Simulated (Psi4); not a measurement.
Run report: CH₄FOSi, single-point calculation

The run: single-point calculation of CH₄FOSi, multiplicity 2, SMILES [CH2][SiH](O)F. Method and program: B3LYP/def2-TZVP, UKS (Psi4 1.11).

The geometry comes from this level: PBE0-D4/def2-TZVP.

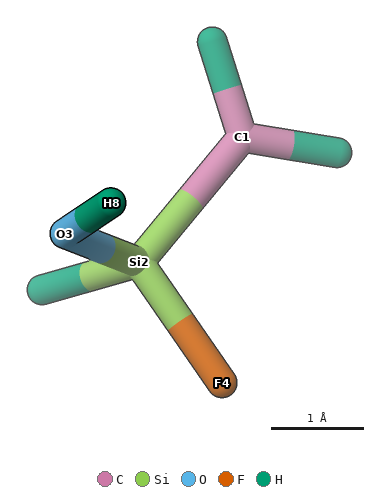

Fig. 1: The structure (stick view, seen at a tilt; atoms are numbered from 1 in the order of the input). Bond lengths as drawn: C–H 1.09 Å, C–Si 1.83 Å, F–Si 1.60 Å, H–O 0.96 Å, H–Si 1.48 Å and O–Si 1.63 Å.

Input (calc.inp)
```
memory 1600 MB

molecule m {
  0 2
  C     -2.15031936     0.94561895     0.40194475
  Si     0.69598613    -0.52024160    -0.91311566
  O      2.56095684    -1.65351036     1.26932904
  F      2.10609977     1.61590481    -2.51768212
  H     -2.82759720     2.78640117    -0.19861022
  H     -3.34046887    -0.00642507     1.77596461
  H      0.19331898    -2.66508075    -2.62520753
  H      2.93644543    -0.61094846     2.70193041
  units bohr
  symmetry c1
}

set {
  basis                def2-TZVP
  reference            uks
  puream               true
  scf_type             df
  dft_radial_points    75
  dft_spherical_points 302
  maxiter              100
}

energy_value = energy('b3lyp')
```

Machine: 1 thread of Intel Xeon (Sapphire Rapids), 16 GiB of memory available, shared host.

Command:
```bash
psi4 -n 1 calc.inp calc.out
```

The program's output
```
Psi4 1.11 release

   => Loading Basis Set <=

    Name: DEF2-TZVP
    Role: ORBITAL
    Keyword: BASIS

         ---------------------------------------------------------
                                   SCF
                              UKS Reference
                        1 Threads,   1525 MiB Core
         ---------------------------------------------------------

  ==> Geometry <==

    Molecular point group: c1
    Full point group: C1

    Geometry (in Bohr), charge = 0, multiplicity = 2:

       Center              X                  Y                   Z               Mass
    ------------   -----------------  -----------------  -----------------  -----------------
         C           -3.056383451195     0.938725595434     0.991616039576    12.000000000000
         SI          -0.210077961195    -0.527134954566    -0.323444370424    27.976926534650
         O            1.654892748805    -1.660403714566     1.859000329576    15.994914619570
         F            1.200035678805     1.609011455434    -1.928010830424    18.998403162730
         H           -3.733661291195     2.779507815434     0.391061069576     1.007825032230
         H           -4.246532961195    -0.013318424566     2.365635899576     1.007825032230
         H           -0.712745111195    -2.671974104566    -2.035536240424     1.007825032230
         H            2.030381338805    -0.617841814566     3.291601699576     1.007825032230

  Running in c1 symmetry.

  Rotational constants: A =      0.22533  B =      0.21562  C =      0.12716 [cm^-1]
  Rotational constants: A =   6755.20761  B =   6464.02477  C =   3812.01881 [MHz]
  Nuclear repulsion =  173.820785976186130

  Charge       = 0
  Multiplicity = 2
  Electrons    = 41
  Nalpha       = 21
  Nbeta        = 20

  ==> Algorithm <==

  SCF Algorithm Type is DF.
  DIIS enabled.
  MOM disabled.
  Fractional occupation disabled.
  Guess Type is SAD.
  Energy threshold   = 1.00e-06
  Density threshold  = 1.00e-06
  Integral threshold = 1.00e-12

  ==> Primary Basis <==

  Basis Set: DEF2-TZVP
    Blend: DEF2-TZVP
    Number of shells: 62
    Number of basis functions: 154
    Number of Cartesian functions: 174
    Spherical Harmonics?: true
    Max angular momentum: 3

  ==> DFT Potential <==

   => LibXC <=

    Version 7.1.2

   => Composite Functional: B3LYP <=

    B3LYP Hyb-GGA Exchange-Correlation Functional

    Deriv               =              1
    GGA                 =           TRUE
    Meta                =          FALSE

    Exchange Hybrid     =           TRUE
    MP2 Hybrid          =          FALSE

   => Exchange Functionals <=

    0.0800   Slater exchange
    0.7200         Becke 88

   => Exact (HF) Exchange <=

    0.2000               HF

   => Correlation Functionals <=

    0.1900   Vosko, Wilk & Nusair (VWN5_RPA)
    0.8100   Lee, Yang & Parr

   => LibXC Density Thresholds  <==

    XC_HYB_GGA_XC_B3LYP:  1.00E-15

   => Molecular Quadrature <=

    Radial Scheme          =       TREUTLER
    Pruning Scheme         =           NONE
    Nuclear Scheme         =       TREUTLER

    Blocking Scheme        =         OCTREE
    BS radius alpha        =              1
    Pruning alpha          =              1
    Radial Points          =             75
    Spherical Points       =            302
    Total Points           =         173738
    Total Blocks           =           1353
    Max Points             =            256
    Max Functions          =            150
    Weights Tolerance      =       1.00E-15

   => Loading Basis Set <=

    Name: (DEF2-TZVP AUX)
    Role: JKFIT
    Keyword: DF_BASIS_SCF

  ==> Integral Setup <==

  DFHelper Memory: AOs need 0.081 GiB; user supplied 0.556 GiB.
  SCF_SUBTYPE=INCORE selected. In-core MEM_DF algorithm will be used.
  Using in-core AOs.

  ==> MemDFJK: Density-Fitted J/K Matrices <==

    J tasked:                   Yes
    K tasked:                   Yes
    wK tasked:                   No
    Memory [MiB]:               569
    Algorithm:                 Core
    Schwarz Cutoff:           1E-12
    Mask sparsity (%):       1.8384
    Fitting Condition:        1E-10

   => Auxiliary Basis Set <=

  Basis Set: (DEF2-TZVP AUX)
    Blend: DEF2-UNIVERSAL-JKFIT
    Number of shells: 137
    Number of basis functions: 429
    Number of Cartesian functions: 510
    Spherical Harmonics?: true
    Max angular momentum: 4

  Cached 100.0% of DFT collocation blocks in 0.562 [GiB].

  Minimum eigenvalue in the overlap matrix is 1.4592570100E-03.
  Reciprocal condition number of the overlap matrix is 2.3575989213E-04.
    Using symmetric orthogonalization.

  ==> Pre-Iterations <==

  SCF Guess: Superposition of Atomic Densities via on-the-fly atomic UHF (no occupation information).

   -------------------------
    Irrep   Nso     Nmo
   -------------------------
     A        154     154
   -------------------------
    Total     154     154
   -------------------------

  ==> Iterations <==

                           Total Energy        Delta E     RMS |[F,P]|

   @DF-UKS iter SAD:  -504.53749152845796   -5.04537e+02   0.00000e+00
   @DF-UKS iter   1:  -504.91606768508251   -3.78576e-01   6.27029e-03 DIIS/ADIIS
   @DF-UKS iter   2:  -504.55256976220147    3.63498e-01   8.76250e-03 DIIS/ADIIS
   @DF-UKS iter   3:  -505.25005823209074   -6.97488e-01   1.30964e-03 DIIS/ADIIS
   @DF-UKS iter   4:  -505.26441360267620   -1.43554e-02   4.29603e-04 DIIS/ADIIS
   @DF-UKS iter   5:  -505.26628114771734   -1.86755e-03   1.08754e-04 DIIS/ADIIS
   @DF-UKS iter   6:  -505.26634799116368   -6.68434e-05   4.74194e-05 DIIS
   @DF-UKS iter   7:  -505.26636589815126   -1.79070e-05   9.17821e-06 DIIS
   @DF-UKS iter   8:  -505.26636716413725   -1.26599e-06   2.80088e-06 DIIS
   @DF-UKS iter   9:  -505.26636732530477   -1.61168e-07   8.87713e-07 DIIS
  Energy and wave function converged.

  ==> Post-Iterations <==

   Electrons on quadrature grid:
      Nalpha   =   21.0000110843 ; deviation = 1.108e-05
      Nbeta    =   20.0000102684 ; deviation = 1.027e-05
      Ntotal   =   41.0000213527 ; deviation = 2.135e-05

   @Spin Contamination Metric:   3.266194188E-03
   @S^2 Expected:                7.500000000E-01
   @S^2 Observed:                7.532661942E-01
   @S   Expected:                5.000000000E-01
   @S   Observed:                5.000000000E-01

    Orbital Energies [Eh]
    ---------------------

    Alpha Occupied:

       1A    -66.153457     2A    -24.668082     3A    -19.141316
       4A    -10.196527     5A     -5.309371     6A     -3.669503
       7A     -3.667602     8A     -3.665994     9A     -1.185032
      10A     -1.021412    11A     -0.705449    12A     -0.577278
      13A     -0.510277    14A     -0.453755    15A     -0.451559
      16A     -0.443524    17A     -0.414440    18A     -0.384486
      19A     -0.354884    20A     -0.339914    21A     -0.263152

    Alpha Virtual:

      22A      0.020244    23A      0.040008    24A      0.052181
      25A      0.092663    26A      0.093709    27A      0.111962
      28A      0.134910    29A      0.175391    30A      0.187606
      31A      0.206553    32A      0.232784    33A      0.235524
      34A      0.254550    35A      0.268574    36A      0.312050
      37A      0.348341    38A      0.352683    39A      0.373997
      40A      0.409726    41A      0.457865    42A      0.469923
      43A      0.488388    44A      0.495961    45A      0.519193
      46A      0.546046    47A      0.568502    48A      0.602055
      49A      0.675645    50A      0.701157    51A      0.708624
      52A      0.741174    53A      0.743912    54A      0.802150
      55A      0.843731    56A      0.917833    57A      0.955716
      58A      0.970528    59A      0.988045    60A      1.012008
      61A      1.018823    62A      1.059418    63A      1.110014
      64A      1.128211    65A      1.155116    66A      1.203297
      67A      1.236816    68A      1.248077    69A      1.299755
      70A      1.335804    71A      1.386322    72A      1.415682
      73A      1.464976    74A      1.561689    75A      1.583503
      76A      1.611307    77A      1.637530    78A      1.653507
      79A      1.718523    80A      1.800982    81A      1.811539
      82A      1.837254    83A      1.868928    84A      1.895164
      85A      1.970736    86A      2.003585    87A      2.054729
      88A      2.124028    89A      2.149936    90A      2.204385
      91A      2.219384    92A      2.263835    93A      2.289626
      94A      2.377044    95A      2.422754    96A      2.464599
      97A      2.507169    98A      2.560494    99A      2.580686
     100A      2.612330   101A      2.699904   102A      2.711722
     103A      2.741999   104A      2.764952   105A      2.885247
     106A      2.934836   107A      2.986860   108A      3.053983
     109A      3.106448   110A      3.216315   111A      3.257210
     112A      3.273090   113A      3.304719   114A      3.328353
     115A      3.397144   116A      3.403675   117A      3.453877
     118A      3.512911   119A      3.708711   120A      3.814983
     121A      4.060575   122A      4.129798   123A      4.321225
     124A      5.128942   125A      5.137950   126A      5.187394
     127A      5.214605   128A      5.410299   129A      5.452285
     130A      6.162608   131A      6.226485   132A      6.329753
     133A      6.396748   134A      6.485891   135A      6.540351
     136A      6.576505   137A      6.816257   138A      6.867905
     139A      6.870985   140A      6.887557   141A      6.911205
     142A      6.927582   143A      6.982803   144A      7.017178
     145A      7.237821   146A      8.329336   147A      8.340599
     148A      8.575129   149A      8.605886   150A      8.776184
     151A     11.744773   152A     21.916955   153A     43.429275
     154A     56.882340

    Beta Occupied:

       1A    -66.153621     2A    -24.668018     3A    -19.140786
       4A    -10.183731     5A     -5.309506     6A     -3.669641
       7A     -3.667677     8A     -3.666221     9A     -1.184871
      10A     -1.020111    11A     -0.669552    12A     -0.574882
      13A     -0.509329    14A     -0.451540    15A     -0.448977
      16A     -0.436571    17A     -0.410210    18A     -0.380237
      19A     -0.353201    20A     -0.331615

    Beta Virtual:

      21A     -0.118101    22A      0.023995    23A      0.040926
      24A      0.059250    25A      0.094746    26A      0.097422
      27A      0.114379    28A      0.142907    29A      0.180549
      30A      0.189826    31A      0.219131    32A      0.234045
      33A      0.247408    34A      0.261347    35A      0.289032
      36A      0.322650    37A      0.353628    38A      0.359364
      39A      0.375532    40A      0.412192    41A      0.470261
      42A      0.475424    43A      0.496010    44A      0.496495
      45A      0.523177    46A      0.549832    47A      0.575475
      48A      0.604169    49A      0.677923    50A      0.703334
      51A      0.711964    52A      0.741922    53A      0.759458
      54A      0.823373    55A      0.847463    56A      0.939386
      57A      0.959045    58A      0.970984    59A      0.992348
      60A      1.016664    61A      1.021564    62A      1.061017
      63A      1.118126    64A      1.130679    65A      1.164180
      66A      1.205870    67A      1.247090    68A      1.257708
      69A      1.305215    70A      1.350801    71A      1.396850
      72A      1.417176    73A      1.483101    74A      1.570123
      75A      1.589644    76A      1.631529    77A      1.644944
      78A      1.663439    79A      1.721171    80A      1.813612
      81A      1.823932    82A      1.839256    83A      1.872079
      84A      1.899934    85A      1.976478    86A      2.007446
      87A      2.059187    88A      2.132653    89A      2.152207
      90A      2.207642    91A      2.227189    92A      2.268408
      93A      2.293239    94A      2.380739    95A      2.427767
      96A      2.472473    97A      2.510255    98A      2.562616
      99A      2.584203   100A      2.621766   101A      2.710615
     102A      2.717245   103A      2.744950   104A      2.778199
     105A      2.891296   106A      2.981128   107A      3.036896
     108A      3.093432   109A      3.152571   110A      3.245007
     111A      3.281035   112A      3.309904   113A      3.318110
     114A      3.335774   115A      3.405217   116A      3.412643
     117A      3.462099   118A      3.539105   119A      3.709609
     120A      3.815457   121A      4.060925   122A      4.144250
     123A      4.338171   124A      5.129982   125A      5.138989
     126A      5.188459   127A      5.215631   128A      5.410631
     129A      5.453207   130A      6.163192   131A      6.226847
     132A      6.330340   133A      6.397839   134A      6.487550
     135A      6.541282   136A      6.577395   137A      6.817224
     138A      6.868050   139A      6.871127   140A      6.887715
     141A      6.911364   142A      6.927732   143A      6.983179
     144A      7.017637   145A      7.237883   146A      8.329570
     147A      8.340830   148A      8.575353   149A      8.605965
     150A      8.776290   151A     11.745059   152A     21.932115
     153A     43.429798   154A     56.882404

    Final Occupation by Irrep:
              A
    DOCC [    20 ]
    SOCC [     1 ]
    NA   [    21 ]
    NB   [    20 ]

  @DF-UKS Final Energy:  -505.26636732530477

   => Energetics <=

    Nuclear Repulsion Energy =            173.8207859761861300
    One-Electron Energy =               -1044.1960284574465732
    Two-Electron Energy =                 403.0855729292917999
    DFT Exchange-Correlation Energy =     -37.9766977733361273
    Empirical Dispersion Energy =           0.0000000000000000
    VV10 Nonlocal Energy =                  0.0000000000000000
    Total Energy =                       -505.2663673253047705

  UHF NO Occupations:
  HONO-2 :   19  A 1.9997770
  HONO-1 :   20  A 1.9988633
  HONO-0 :   21  A 1.0000000
  LUNO+0 :   22  A 0.0011367
  LUNO+1 :   23  A 0.0002230
  LUNO+2 :   24  A 0.0001867
  LUNO+3 :   25  A 0.0000793

Computation Completed

Properties will be evaluated at   0.000000,   0.000000,   0.000000 [a0]

Properties computed using the SCF density matrix

 Multipole Moments:

 ------------------------------------------------------------------------------------
     Multipole            Electronic (a.u.)      Nuclear  (a.u.)        Total (a.u.)
 ------------------------------------------------------------------------------------

 L = 1.  Multiply by 2.5417464519 to convert [e a0] to [Debye]
 Dipole X            :          3.3968671           -3.9024871           -0.5056200
 Dipole Y            :          1.2929269           -1.0732889            0.2196380
 Dipole Z            :         -2.2727257            2.9541426            0.6814170
 Magnitude           :                                                    0.8764825

 ------------------------------------------------------------------------------------

	total time  =         18 seconds =       0.30 minutes

    Psi4 run time: 0:00:18.65
```

Summary

| quantity | value |
| --- | --- |
| outcome | converged |
| total energy | −505.266367 hartree |
| basis functions | 154 |
| ⟨S²⟩ | 0.753 |
| dipole moment | 2.23 D |
| wall time | 21 s |
| peak memory | 0.87 GiB |
